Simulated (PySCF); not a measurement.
# GeSe: NMR shieldings, spin-spin couplings, relativistic core levels

What do calculations give for the NMR shieldings, spin-spin couplings, relativistic core levels of GeSe (`[Ge]=[Se]`)?

Programs: PySCF 2.14.0, with routines of our own; each step states its level. All values are computed. Atoms count from 0.

## (1) The starting structure

2 atoms, charge 0, multiplicity 1; geometry from: GFN2-xTB.

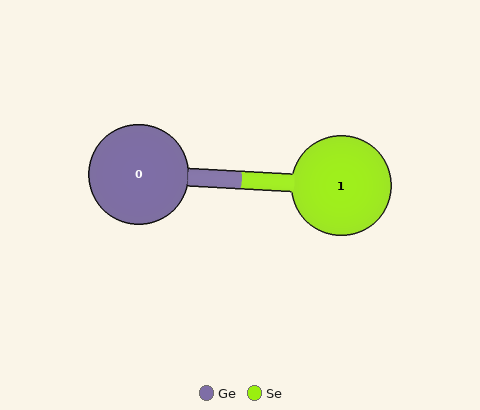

The starting geometry (germanium purple, selenium green).

## (2) Geometry optimisation at PBE0-D3(BJ)/def2-SVP

What the job is given:

```
{"job": {"xc": "PBE0", "basis": "def2-SVP", "d3": "d3bj", "grid": 1, "maxiter": 30, "shake": 0.01, "kind": "geom"}, "charge": 0, "multiplicity": 1}
Ge     1.098190    -0.028950     0.001940
Se    -1.080700     0.000130    -0.014060
```

Command:

```
$ OMP_NUM_THREADS=1 python heavy_run.py task.json out
```

This one command runs all jobs of the session in turn.

The log of the run:

```text
step   0  E = -4477.49553100  max force = 0.016729
step   1  E = -4477.49346659  max force = 0.037637
step   2  E = -4477.49598126  max force = 0.008074
step   3  E = -4477.49612186  max force = 0.001071
step   4  E = -4477.49612455  max force = 0.000234
optimisation converged
```

Run time: 6.8 s. Hardware: 1 thread of Arm Neoverse V2, shared host; peak memory 0.29 GiB.

Relaxation path: (the energy doesn't fall at every step)

```csv
step,energy from step 0 (eV),largest force component (eV/Å)
0,0.0000,0.8602
1,0.0562,1.9354
2,-0.0123,0.4152
3,-0.0161,0.0551
4,-0.0162,0.0120
```

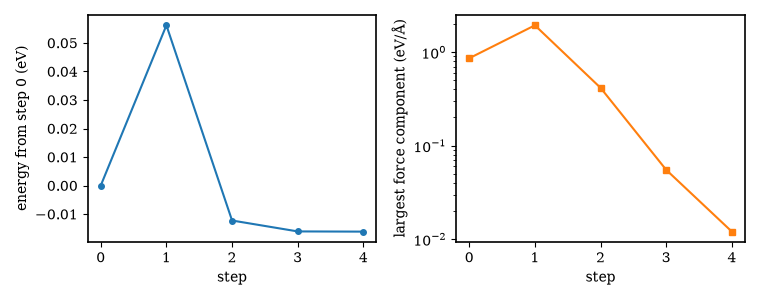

Energy and largest force along the relaxation.

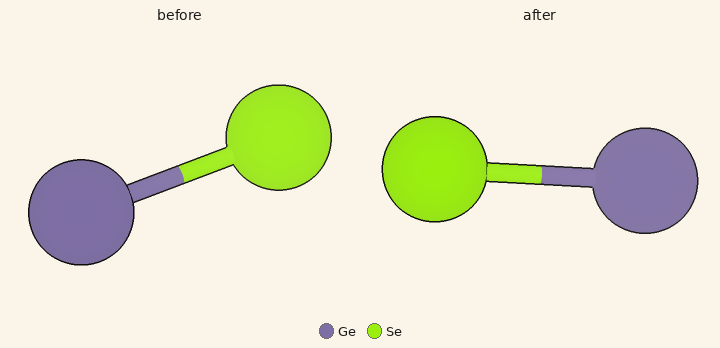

The geometry before (left) and after (right).

The bond:

```csv
bond,before (Å),after (Å),change (Å)
Ge0–Se1,2.179,2.142,-0.038
```

The final coordinates are the input of the step that follows.

```csv
at the end point,value
point group (found at 0.08 Å tolerance),Cinfv
"rotational constants (GHz, main isotopes)","2.870, 2.870"
dipole moment (D),1.71
```

## (3) NMR shieldings: PBE0/pcJ-2 Ge:dyall-v3z Se:dyall-v3z (triple-zeta basis), spin–orbit

What the job is given:

```
{"job": {"kind": "hnmr", "xc": "PBE0", "basis": {"default": "pcJ-2", "Ge": "dyall-v3z", "Se": "dyall-v3z"}, "rel": "so"}, "charge": 0, "multiplicity": 1}
Ge    -0.979044    -0.418195     0.081986
Se     0.996568     0.389375    -0.094107
```

With the program's defaults for keys left out, this is: PBE0/pcJ-2 Ge:dyall-v3z Se:dyall-v3z GIAO NMR shielding, X2C with spin-orbit coupling, screened-nuclear two-electron part, Gaussian nuclei, gas phase.

The log of the run:

```text
spin-free SCF
coarse grid: 14752 points
cycle   1  E = -4528.2515824343  dE =  3.148e-02  |g| = 5.902e-01  |ddm| = 1.209e+00
cycle   2  E = -4527.5018263509  dE =  7.498e-01  |g| = 1.618e+00  |ddm| = 1.539e+00
cycle   3  E = -4528.3260164627  dE = -8.242e-01  |g| = 1.733e-01  |ddm| = 1.231e+00
cycle   4  E = -4528.3293756678  dE = -3.359e-03  |g| = 1.126e-01  |ddm| = 1.633e-01
cycle   5  E = -4528.3312948862  dE = -1.919e-03  |g| = 4.627e-03  |ddm| = 5.809e-02
cycle   6  E = -4528.3312982401  dE = -3.354e-06  |g| = 1.256e-03  |ddm| = 4.666e-03
final grid: 26112 points
cycle   7  E = -4528.3312344962  dE = -3.916e-07  |g| = 5.570e-03  |ddm| = 2.631e-03
cycle   8  E = -4528.3312292510  dE =  5.245e-06  |g| = 4.758e-03  |ddm| = 4.894e-03
cycle   9  E = -4528.3312294885  dE = -2.375e-07  |g| = 4.667e-03  |ddm| = 6.930e-03
cycle  10  E = -4528.3312355886  dE = -6.100e-06  |g| = 3.086e-04  |ddm| = 3.519e-03
cycle  11  E = -4528.3312356082  dE = -1.964e-08  |g| = 6.224e-05  |ddm| = 2.079e-04
cycle  12  E = -4528.3312356085  dE = -2.792e-10  |g| = 5.607e-06  |ddm| = 1.821e-05
converged SCF energy = -4528.3312356085
two-component SCF
cycle   1  E = -4528.2370875020  dE = -4.528e+03  |FDS-SDF| = 3.003e+01
cycle   2  E = -4528.4407544847  dE = -2.037e-01  |FDS-SDF| = 1.134e-01
cycle   3  E = -4528.4409983202  dE = -2.438e-04  |FDS-SDF| = 5.438e-03
cycle   4  E = -4528.4410290371  dE = -3.072e-05  |FDS-SDF| = 2.748e-03
cycle   5  E = -4528.4410347989  dE = -5.762e-06  |FDS-SDF| = 1.824e-03
cycle   6  E = -4528.4410377941  dE = -2.995e-06  |FDS-SDF| = 4.329e-04
cycle   7  E = -4528.4410379184  dE = -1.243e-07  |FDS-SDF| = 4.789e-04
cycle   8  E = -4528.4410379998  dE = -8.148e-08  |FDS-SDF| = 1.012e-04
cycle   9  E = -4528.4410380019  dE = -2.074e-09  |FDS-SDF| = 1.561e-05
converged, E = -4528.4410380019

Field gradients (au) and densities at the nuclei (bohr^-3)
atom        Vxx        Vyy        Vzz        centre      nuclear mean
  0 Ge     2.0312     2.0319    -4.0631      31532.536      31170.889
  1 Se     0.2900     0.2911    -0.5810      39516.622      38984.315
without picture change
  0 Ge                          -4.1923                     53799.476
  1 Se                          -0.6070                     69228.692

Core orbital energies (eV)
atom   shell        mean    spread
  0 Ge 1s       -11007.055   0.000
  0 Ge 2s        -1391.818   0.000
  0 Ge 3s         -177.205   0.000
  0 Ge 4s          -15.316   0.000
  0 Ge 2p1/2     -1236.537   0.000
  0 Ge 2p3/2     -1204.730   0.051
  0 Ge 3p1/2      -125.579   0.000
  0 Ge 3p3/2      -121.223   0.143
  0 Ge 3d3/2       -33.771   0.133
  0 Ge 3d5/2       -33.179   0.157
  1 Se 1s       -12550.817   0.000
  1 Se 2s        -1627.077   0.000
  1 Se 3s         -221.631   0.000
  1 Se 4s          -19.130   0.000
  1 Se 2p1/2     -1457.856   0.000
  1 Se 2p3/2     -1416.179   0.006
  1 Se 3p1/2      -163.355   0.000
  1 Se 3p3/2      -157.382   0.002
  1 Se 3d3/2       -56.961   0.010
  1 Se 3d5/2       -56.069   0.016

Shielding tensors (ppm)
atom      isotropic    diamagn.    paramagn.     s11        s22        s33       span
  0 Ge       90.38     2648.26    -2557.88   -1415.81   -1415.80    3102.76    4518.56
  1 Se      287.71     2873.84    -2586.12   -1258.24   -1258.24    3379.62    4637.86
```

Run time: 1.8 min. Hardware: 1 thread of Arm Neoverse V2, shared host; peak memory 1.1 GiB.

Key values:

```csv
quantity,value
energy from spin-orbit coupling,-0.1098 Eh
```

The fields below are evaluated on a grid from the run's orbitals.

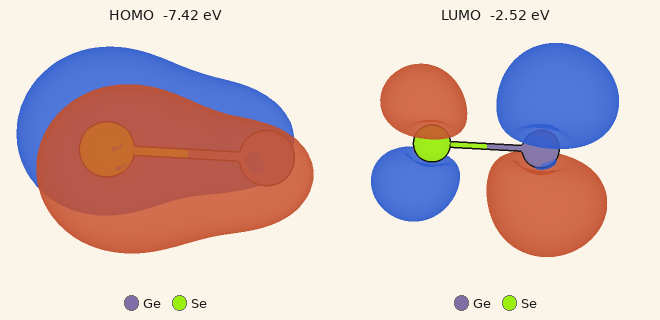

PBE0/dyall-v3z orbitals near the gap, drawn at the value that encloses 70 % of each; the two colours are the two signs.

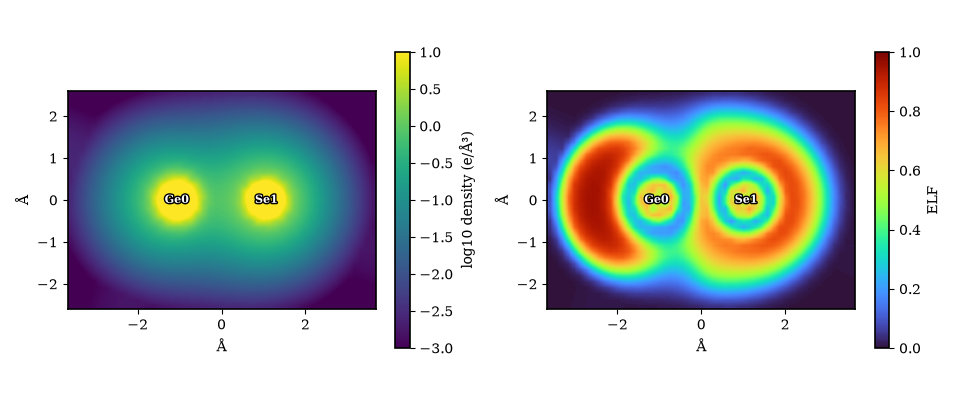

Density (left) and ELF (right) in a plane through or near 2 of the atoms.

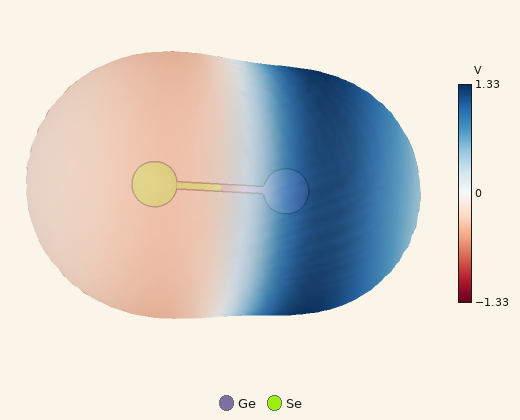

The potential that a unit positive charge feels on the 0.002 e/bohr³ surface, from -0.40 V near Se1 to 1.33 V near Ge0.

## (4) Spin-spin couplings: PBE0/pcJ-2 Ge:dyall-v3z Se:dyall-v3z (triple-zeta basis), spin–orbit

What the job is given:

```
{"job": {"kind": "hj", "xc": "PBE0", "basis": {"default": "pcJ-2", "Ge": "dyall-v3z", "Se": "dyall-v3z"}, "rel": "so", "atoms": [1, 0]}, "charge": 0, "multiplicity": 1}
Ge    -0.979044    -0.418195     0.081986
Se     0.996568     0.389375    -0.094107
```

With the program's defaults for keys left out, this is: PBE0/pcJ-2 Ge:dyall-v3z Se:dyall-v3z indirect spin-spin coupling, X2C with spin-orbit coupling, screened-nuclear two-electron part, Gaussian nuclei, gas phase.

The log of the run:

```text
spin-free SCF
coarse grid: 14752 points
cycle   1  E = -4528.2515824343  dE =  3.148e-02  |g| = 5.902e-01  |ddm| = 1.209e+00
cycle   2  E = -4527.5018263509  dE =  7.498e-01  |g| = 1.618e+00  |ddm| = 1.539e+00
cycle   3  E = -4528.3260164627  dE = -8.242e-01  |g| = 1.733e-01  |ddm| = 1.231e+00
cycle   4  E = -4528.3293756678  dE = -3.359e-03  |g| = 1.126e-01  |ddm| = 1.633e-01
cycle   5  E = -4528.3312948862  dE = -1.919e-03  |g| = 4.627e-03  |ddm| = 5.809e-02
cycle   6  E = -4528.3312982401  dE = -3.354e-06  |g| = 1.256e-03  |ddm| = 4.666e-03
final grid: 26112 points
cycle   7  E = -4528.3312344962  dE = -3.916e-07  |g| = 5.570e-03  |ddm| = 2.631e-03
cycle   8  E = -4528.3312292510  dE =  5.245e-06  |g| = 4.758e-03  |ddm| = 4.894e-03
cycle   9  E = -4528.3312294885  dE = -2.375e-07  |g| = 4.667e-03  |ddm| = 6.930e-03
cycle  10  E = -4528.3312355886  dE = -6.100e-06  |g| = 3.086e-04  |ddm| = 3.519e-03
cycle  11  E = -4528.3312356082  dE = -1.964e-08  |g| = 6.224e-05  |ddm| = 2.079e-04
cycle  12  E = -4528.3312356085  dE = -2.792e-10  |g| = 5.607e-06  |ddm| = 1.821e-05
converged SCF energy = -4528.3312356085
two-component SCF
cycle   1  E = -4528.2370875020  dE = -4.528e+03  |FDS-SDF| = 3.003e+01
cycle   2  E = -4528.4407544847  dE = -2.037e-01  |FDS-SDF| = 1.134e-01
cycle   3  E = -4528.4409983202  dE = -2.438e-04  |FDS-SDF| = 5.438e-03
cycle   4  E = -4528.4410290371  dE = -3.072e-05  |FDS-SDF| = 2.748e-03
cycle   5  E = -4528.4410347989  dE = -5.762e-06  |FDS-SDF| = 1.824e-03
cycle   6  E = -4528.4410377941  dE = -2.995e-06  |FDS-SDF| = 4.329e-04
cycle   7  E = -4528.4410379184  dE = -1.243e-07  |FDS-SDF| = 4.789e-04
cycle   8  E = -4528.4410379998  dE = -8.148e-08  |FDS-SDF| = 1.012e-04
cycle   9  E = -4528.4410380019  dE = -2.074e-09  |FDS-SDF| = 1.561e-05
converged, E = -4528.4410380019

Indirect spin-spin couplings
  i        j     bonds      J/Hz   K/1e19 T2/J   anisotropy/Hz
  1  77Se   0  73Ge   1      112.16    -1392.99      -369.6
```

It took 2.2 min on 1 thread of Arm Neoverse V2, shared host; peak memory 0.81 GiB.

In short:

```csv
quantity,value
energy from spin-orbit coupling,-0.1098 Eh
```

## (5) Relativistic core levels: PBE0/pcJ-2 Ge:dyall-v3z Se:dyall-v3z (triple-zeta basis), spin–orbit

What the job is given:

```
{"job": {"kind": "hxps", "xc": "PBE0", "basis": {"default": "pcJ-2", "Ge": "dyall-v3z", "Se": "dyall-v3z"}, "rel": "so", "holes": [[1, "3d"], [0, "2p"]]}, "charge": 0, "multiplicity": 1}
Ge    -0.979044    -0.418195     0.081986
Se     0.996568     0.389375    -0.094107
```

With the program's defaults for keys left out, this is: PBE0/pcJ-2 Ge:dyall-v3z Se:dyall-v3z core ionisation, delta-SCF with one localised hole, X2C with spin-orbit coupling, screened-nuclear two-electron part, Gaussian nuclei, gas phase.

The log of the run:

```text
spin-free SCF
coarse grid: 14752 points
cycle   1  E = -4528.2515824343  dE =  3.148e-02  |g| = 5.902e-01  |ddm| = 1.209e+00
cycle   2  E = -4527.5018263509  dE =  7.498e-01  |g| = 1.618e+00  |ddm| = 1.539e+00
cycle   3  E = -4528.3260164627  dE = -8.242e-01  |g| = 1.733e-01  |ddm| = 1.231e+00
cycle   4  E = -4528.3293756678  dE = -3.359e-03  |g| = 1.126e-01  |ddm| = 1.633e-01
cycle   5  E = -4528.3312948862  dE = -1.919e-03  |g| = 4.627e-03  |ddm| = 5.809e-02
cycle   6  E = -4528.3312982401  dE = -3.354e-06  |g| = 1.256e-03  |ddm| = 4.666e-03
final grid: 26112 points
cycle   7  E = -4528.3312344962  dE = -3.916e-07  |g| = 5.570e-03  |ddm| = 2.631e-03
cycle   8  E = -4528.3312292510  dE =  5.245e-06  |g| = 4.758e-03  |ddm| = 4.894e-03
cycle   9  E = -4528.3312294885  dE = -2.375e-07  |g| = 4.667e-03  |ddm| = 6.930e-03
cycle  10  E = -4528.3312355886  dE = -6.100e-06  |g| = 3.086e-04  |ddm| = 3.519e-03
cycle  11  E = -4528.3312356082  dE = -1.964e-08  |g| = 6.224e-05  |ddm| = 2.079e-04
cycle  12  E = -4528.3312356085  dE = -2.792e-10  |g| = 5.607e-06  |ddm| = 1.821e-05
converged SCF energy = -4528.3312356085
two-component SCF
cycle   1  E = -4528.2370875020  dE = -4.528e+03  |FDS-SDF| = 3.003e+01
cycle   2  E = -4528.4407544847  dE = -2.037e-01  |FDS-SDF| = 1.134e-01
cycle   3  E = -4528.4409983202  dE = -2.438e-04  |FDS-SDF| = 5.438e-03
cycle   4  E = -4528.4410290371  dE = -3.072e-05  |FDS-SDF| = 2.748e-03
cycle   5  E = -4528.4410347989  dE = -5.762e-06  |FDS-SDF| = 1.824e-03
cycle   6  E = -4528.4410377941  dE = -2.995e-06  |FDS-SDF| = 4.329e-04
cycle   7  E = -4528.4410379184  dE = -1.243e-07  |FDS-SDF| = 4.789e-04
cycle   8  E = -4528.4410379998  dE = -8.148e-08  |FDS-SDF| = 1.012e-04
cycle   9  E = -4528.4410380019  dE = -2.074e-09  |FDS-SDF| = 1.561e-05
converged, E = -4528.4410380019

Field gradients (au) and densities at the nuclei (bohr^-3)
atom        Vxx        Vyy        Vzz        centre      nuclear mean
  0 Ge     2.0312     2.0319    -4.0631      31532.536      31170.889
  1 Se     0.2900     0.2911    -0.5810      39516.622      38984.315
without picture change
  0 Ge                          -4.1923                     53799.476
  1 Se                          -0.6070                     69228.692

Core orbital energies (eV)
atom   shell        mean    spread
  0 Ge 1s       -11007.055   0.000
  0 Ge 2s        -1391.818   0.000
  0 Ge 3s         -177.205   0.000
  0 Ge 4s          -15.316   0.000
  0 Ge 2p1/2     -1236.537   0.000
  0 Ge 2p3/2     -1204.730   0.051
  0 Ge 3p1/2      -125.579   0.000
  0 Ge 3p3/2      -121.223   0.143
  0 Ge 3d3/2       -33.771   0.133
  0 Ge 3d5/2       -33.179   0.157
  1 Se 1s       -12550.817   0.000
  1 Se 2s        -1627.077   0.000
  1 Se 3s         -221.631   0.000
  1 Se 4s          -19.130   0.000
  1 Se 2p1/2     -1457.856   0.000
  1 Se 2p3/2     -1416.179   0.006
  1 Se 3p1/2      -163.355   0.000
  1 Se 3p3/2      -157.382   0.002
  1 Se 3d3/2       -56.961   0.010
  1 Se 3d5/2       -56.069   0.016

hole in 3d5/2 of atom 1
cycle   1  E = -4525.8436699261  dE = -4.526e+03  |FDS-SDF| = 2.089e+00
cycle   2  E = -4525.8160809211  dE =  2.759e-02  |FDS-SDF| = 2.365e+00
cycle   3  E = -4526.2125766618  dE = -3.965e-01  |FDS-SDF| = 1.462e-01
cycle   4  E = -4526.2136082813  dE = -1.032e-03  |FDS-SDF| = 1.262e-01
cycle   5  E = -4526.2148616955  dE = -1.253e-03  |FDS-SDF| = 1.052e-02
cycle   6  E = -4526.2148850512  dE = -2.336e-05  |FDS-SDF| = 3.375e-03
cycle   7  E = -4526.2148881203  dE = -3.069e-06  |FDS-SDF| = 1.344e-03
cycle   8  E = -4526.2148888670  dE = -7.468e-07  |FDS-SDF| = 5.522e-04
cycle   9  E = -4526.2148890889  dE = -2.219e-07  |FDS-SDF| = 1.516e-04
cycle  10  E = -4526.2148891321  dE = -4.319e-08  |FDS-SDF| = 5.663e-05
converged, E = -4526.2148891321
hole in 2p3/2 of atom 0
cycle   1  E = -4482.4398009360  dE = -4.482e+03  |FDS-SDF| = 6.561e+00
cycle   2  E = -4481.4299947904  dE =  1.010e+00  |FDS-SDF| = 6.002e+00
cycle   3  E = -4482.9755558135  dE = -1.546e+00  |FDS-SDF| = 1.475e+00
cycle   4  E = -4483.1878305169  dE = -2.123e-01  |FDS-SDF| = 1.102e+00
cycle   5  E = -4483.5478737386  dE = -3.600e-01  |FDS-SDF| = 8.545e-02
cycle   6  E = -4483.5487155378  dE = -8.418e-04  |FDS-SDF| = 3.682e-02
cycle   7  E = -4483.5491547841  dE = -4.392e-04  |FDS-SDF| = 1.020e-02
cycle   8  E = -4483.5491930994  dE = -3.832e-05  |FDS-SDF| = 2.453e-03
cycle   9  E = -4483.5491969155  dE = -3.816e-06  |FDS-SDF| = 1.967e-03
cycle  10  E = -4483.5492007990  dE = -3.884e-06  |FDS-SDF| = 9.181e-04
cycle  11  E = -4483.5492035129  dE = -2.714e-06  |FDS-SDF| = 7.787e-04
cycle  12  E = -4483.5492081980  dE = -4.685e-06  |FDS-SDF| = 6.201e-04
cycle  13  E = -4483.5492142237  dE = -6.026e-06  |FDS-SDF| = 3.538e-04
cycle  14  E = -4483.5492162227  dE = -1.999e-06  |FDS-SDF| = 1.611e-04
cycle  15  E = -4483.5492164263  dE = -2.036e-07  |FDS-SDF| = 1.082e-04
cycle  16  E = -4483.5492165057  dE = -7.947e-08  |FDS-SDF| = 6.734e-05
converged, E = -4483.5492165057

Core binding energies (eV)
atom   line    delta-SCF   -orbital   splitting
  1 Se 3d5/2      60.572      56.07     0.892
  0 Ge 2p3/2    1221.581    1204.73    31.807
```

Wall time 1.8 min (1 thread of Arm Neoverse V2, shared host); peak memory 0.99 GiB.

Key values:

```csv
quantity,value
energy from spin-orbit coupling,-0.1098 Eh
```

## (6) Results

| quantity | value |
| --- | --- |
| point group | Cinfv |
| rotational constants (main isotopes) | 2.87, 2.87 GHz |
| energy from spin-orbit coupling (step 3, PBE0/pcJ-2 Ge:dyall-v3z Se:dyall-v3z (triple-zeta basis), spin–orbit) | -0.1098 Eh |
| shieldings (step 3, PBE0/pcJ-2 Ge:dyall-v3z Se:dyall-v3z (triple-zeta basis), spin–orbit) | Ge0 90.4, Se1 287.7 ppm |
| surface potential, least and greatest | -0.40 V and 1.33 V |
| energy from spin-orbit coupling (step 4, PBE0/pcJ-2 Ge:dyall-v3z Se:dyall-v3z (triple-zeta basis), spin–orbit) | -0.1098 Eh |
| largest reduced coupling (step 4, PBE0/pcJ-2 Ge:dyall-v3z Se:dyall-v3z (triple-zeta basis), spin–orbit) | Se1–Ge0: J = 112.2 Hz, K = -1393·10¹⁹ T²/J |
| Se1 3d5/2 binding energy (step 5, PBE0/pcJ-2 Ge:dyall-v3z Se:dyall-v3z (triple-zeta basis), spin–orbit) | 60.6 eV, 3d3/2 61.5 eV |
| Ge0 2p3/2 binding energy (step 5, PBE0/pcJ-2 Ge:dyall-v3z Se:dyall-v3z (triple-zeta basis), spin–orbit) | 1221.6 eV, 2p1/2 1253.4 eV |
| energy from spin-orbit coupling (step 5, PBE0/pcJ-2 Ge:dyall-v3z Se:dyall-v3z (triple-zeta basis), spin–orbit) | -0.1098 Eh |

Relaxing lowered the energy by 0.016 eV in 4 steps; the close pair that moved most is Ge0–Se1, from 2.179 to 2.142 Å.
